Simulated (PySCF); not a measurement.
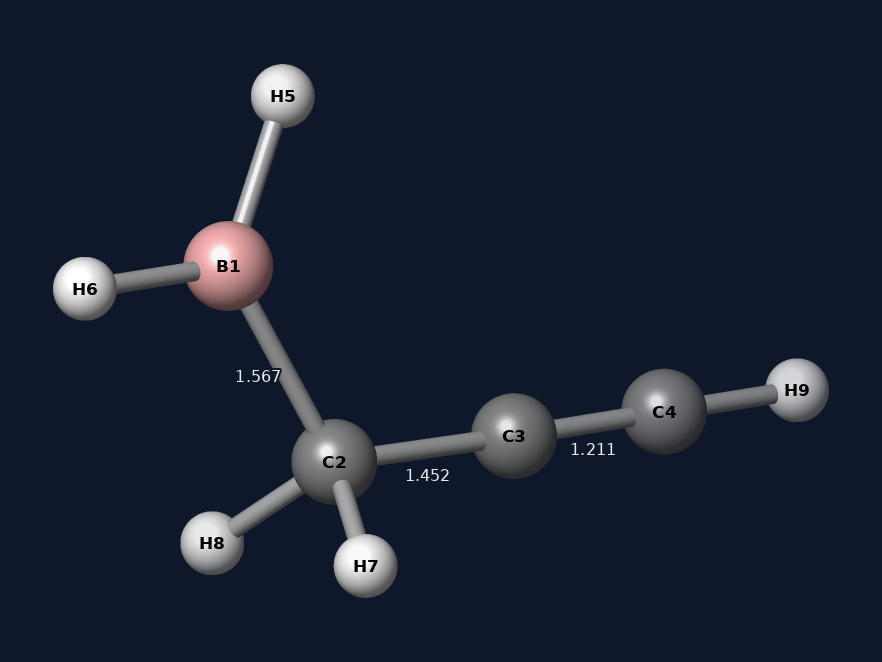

The numbers beside the sticks are distances in Å. Sticks don't show bond order. The geometry was computed by an optimisation with PBE0-D3(BJ)/def2-SVP. No frequency run is at hand to confirm it as a minimum.

Assign a bond order to each marked bond.

Answer. B1–C2 single; C2–C3 single; C3–C4 triple.

Write the SMILES.

Answer. BCC#C

Run time: the PBE0-D3(BJ)/def2-SVP geometry optimisation behind this (9 atoms in its input) took 7.5 s on one thread (processor not recorded).
